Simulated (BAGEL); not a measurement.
# HF/6-31G(d) (density fitting with qzvpp-jkfit, spherical functions) run of SiH3O3F (SMILES O[Si](O)(O)F)

What is the energy change on altering one bond length of SiH3O3F at HF/6-31G* (density fitting with qzvpp-jkfit, spherical functions)? 

Program for the calculation: BAGEL 1.2.2.

## (1) The system as given

The species is SiH3O3F (8 atoms), meant as a singlet with charge 0. As SMILES, `O[Si](O)(O)F`. The coordinates come from a PBE0-D4/def2-TZVP relaxation. This is one conformer, not always the lowest.

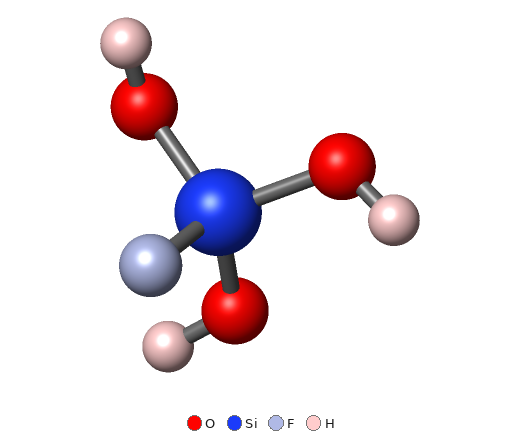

Viewed from a chosen angle; oxygen red, silicon blue, fluorine light blue, hydrogen pink.

## (2) The energy at HF/6-31G(d) (density fitting with qzvpp-jkfit, spherical functions)

input.json

```json
{ "bagel" : [

{
  "title" : "molecule",
  "basis" : "6-31gs.json",
  "df_basis" : "qzvpp-jkfit",
  "angstrom" : true,
  "geometry" : [
    { "atom" : "O", "xyz" : [   -0.014900,    1.553700,   -0.307600 ] },
    { "atom" : "Si", "xyz" : [    0.050600,   -0.048800,   -0.087900 ] },
    { "atom" : "O", "xyz" : [    0.980100,   -0.392200,    1.192300 ] },
    { "atom" : "O", "xyz" : [   -1.441000,   -0.634600,    0.141700 ] },
    { "atom" : "F", "xyz" : [    0.682000,   -0.726300,   -1.385600 ] },
    { "atom" : "H", "xyz" : [   -0.516400,    1.893600,   -1.049300 ] },
    { "atom" : "H", "xyz" : [    1.899300,   -0.124100,    1.175200 ] },
    { "atom" : "H", "xyz" : [   -1.547700,   -1.578300,    0.265400 ] }
  ]
},
{ "title" : "hf", "charge" : 0 },
{ "title" : "print", "file" : "orbitals.molden", "orbitals" : true }

]}
```

The basis set 6-31G* is read from a file made from the Basis Set Exchange's data (not shown).

Run with:

```
$ BAGEL_NUM_THREADS=1 BAGEL input.json > input.out
```

Log:

```text
* using 1 threads per process

  ===============================================================
  ===============================================================

  *** Geometry ***

  { "atom" : "O", "xyz" : [     -0.028157,      2.936067,     -0.581280 ] },
  { "atom" : "Si", "xyz" : [      0.095620,     -0.092219,     -0.166107 ] },
  { "atom" : "O", "xyz" : [      1.852121,     -0.741151,      2.253120 ] },
  { "atom" : "O", "xyz" : [     -2.723095,     -1.199220,      0.267774 ] },
  { "atom" : "F", "xyz" : [      1.288793,     -1.372508,     -2.618405 ] },
  { "atom" : "H", "xyz" : [     -0.975855,      3.578385,     -1.982890 ] },
  { "atom" : "H", "xyz" : [      3.589157,     -0.234515,      2.220806 ] },
  { "atom" : "H", "xyz" : [     -2.924729,     -2.982555,      0.501533 ] },

  Number of auxiliary basis functions:      490

  Since a DF basis is specified, we compute 2- and 3-index integrals:
    o Being stored without compression. Storage requirement is 0.025 GB

  Number of basis functions:       80
  Number of electrons      :       50

    * METHOD: MOLECULE                             0.24

  *** RHF ***

  === Nuclear Repulsion ===
   270.1001770862

      * DIIS with orbital gradients will be used.

  === RHF iteration (6-31gs.json) ===
      0       -614.51222205          0.02891924           0.07
      1       -614.77595266          0.01672814           0.06
      2       -614.89966133          0.00106308           0.06
      3       -614.90036249          0.00017093           0.06
      4       -614.90038054          0.00007019           0.06
      5       -614.90038334          0.00001768           0.06
      6       -614.90038364          0.00000405           0.06
      7       -614.90038366          0.00000084           0.06
      8       -614.90038366          0.00000021           0.06
      9       -614.90038366          0.00000008           0.06
     10       -614.90038366          0.00000003           0.06
     11       -614.90038366          0.00000001           0.06
    * SCF iteration converged.

    * Permanent dipole moment:
           (   -0.140854,     0.152427,     0.286587) a.u.

    * METHOD: HF                                   0.90

    * METHOD: PRINT                                0.02

  ===============================================================
```

Run time: 1.3 s. Hardware: 1 thread of Arm Neoverse V1, shared host; peak memory 0.12 GiB.

## (3) The distorted shape, same level

input.json

```json
{ "bagel": [

{
  "title": "molecule",
  "basis": "6-31gs.json",
  "df_basis": "qzvpp-jkfit",
  "angstrom": true,
  "geometry": [
    { "atom": "O", "xyz": [    0.113138,    2.686123,   -0.456038 ] },
    { "atom": "Si", "xyz": [    0.178638,    1.083623,   -0.236338 ] },
    { "atom": "O", "xyz": [    1.108138,    0.740223,    1.043862 ] },
    { "atom": "O", "xyz": [   -1.312962,    0.497823,   -0.006738 ] },
    { "atom": "F", "xyz": [    0.810038,    0.406123,   -1.534038 ] },
    { "atom": "H", "xyz": [   -0.388362,    3.026023,   -1.197738 ] },
    { "atom": "H", "xyz": [    2.027338,    1.008323,    1.026762 ] },
    { "atom": "H", "xyz": [   -1.547700,   -1.578300,    0.265400 ] }
  ]
},
{
  "title": "hf"
},
{
  "title": "print",
  "file": "orbitals.molden",
  "orbitals": true
}

]}
```

The basis set 6-31G* is read from a file made from the Basis Set Exchange's data (not shown).

Run with:

```
$ BAGEL_NUM_THREADS=1 BAGEL input.json > input.out
```

Log:

```text
* using 1 threads per process

  ===============================================================
  ===============================================================

  *** Geometry ***

  { "atom" : "O", "xyz" : [      0.213800,      5.076037,     -0.861787 ] },
  { "atom" : "Si", "xyz" : [      0.337577,      2.047751,     -0.446614 ] },
  { "atom" : "O", "xyz" : [      2.094077,      1.398819,      1.972613 ] },
  { "atom" : "O", "xyz" : [     -2.481139,      0.940749,     -0.012733 ] },
  { "atom" : "F", "xyz" : [      1.530750,      0.767461,     -2.898912 ] },
  { "atom" : "H", "xyz" : [     -0.733898,      5.718355,     -2.263397 ] },
  { "atom" : "H", "xyz" : [      3.831114,      1.905454,      1.940299 ] },
  { "atom" : "H", "xyz" : [     -2.924729,     -2.982555,      0.501533 ] },

  Number of auxiliary basis functions:      490

  Since a DF basis is specified, we compute 2- and 3-index integrals:
    o Being stored without compression. Storage requirement is 0.025 GB

  Number of basis functions:       80
  Number of electrons      :       50

    * METHOD: MOLECULE                             0.25

  *** RHF ***

  === Nuclear Repulsion ===
   265.7814865612

      * DIIS with orbital gradients will be used.

  === RHF iteration (6-31gs.json) ===
      0       -614.11102924          0.03098929           0.07
      1       -614.18367666          0.02971137           0.06
      2       -614.63009116          0.00638536           0.06
      3       -614.65261906          0.00164647           0.06
      4       -614.65471380          0.00048294           0.06
      5       -614.65499980          0.00017129           0.06
      6       -614.65503114          0.00006128           0.06
      7       -614.65503501          0.00002221           0.06
      8       -614.65503543          0.00000756           0.06
      9       -614.65503549          0.00000511           0.06
     10       -614.65503553          0.00000322           0.06
     11       -614.65503558          0.00000201           0.06
     12       -614.65503560          0.00000094           0.06
     13       -614.65503561          0.00000041           0.06
     14       -614.65503561          0.00000014           0.06
     15       -614.65503561          0.00000007           0.06
     16       -614.65503561          0.00000005           0.06
     17       -614.65503561          0.00000002           0.06
     18       -614.65503561          0.00000001           0.06
     19       -614.65503561          0.00000001           0.06
    * SCF iteration converged.

    * Permanent dipole moment:
           (   -0.002271,     0.607728,     0.223703) a.u.

    * METHOD: HF                                   1.39

    * METHOD: PRINT                                0.02

  ===============================================================
```

It took 1.8 s on 1 thread of Arm Neoverse V1, shared host; peak memory 0.12 GiB.

## (4) What came out

At HF/6-31G* (density fitting with qzvpp-jkfit, spherical functions):

```
                                                         quantity          value
                                        first shape: total energy  -614.90038 Eh
                                       first shape: dipole moment         0.90 D
                                         first shape: HOMO energy      -14.28 eV
                                         first shape: LUMO energy        4.63 eV
                                       first shape: HOMO–LUMO gap       18.91 eV
                                    distorted shape: total energy  -614.65504 Eh
                                   distorted shape: dipole moment         1.65 D
                                     distorted shape: HOMO energy      -11.72 eV
                                     distorted shape: LUMO energy       -2.07 eV
                                   distorted shape: HOMO–LUMO gap        9.65 eV
energy change with the O4–H8 bond stretched from 0.958 to 2.107 Å       6.676 eV
```

In words: One bond (distorted shape) is far stretched, which a spin-restricted single reference describes badly; a broken-symmetry solution may lie lower. With the O4–H8 bond stretched from 0.958 to 2.107 Å the energy rises by 6.68 eV (154 kcal/mol). The first shape isn't relaxed at this level, so the change isn't measured from a minimum. A restricted reference can't describe the breaking bond well at this length.
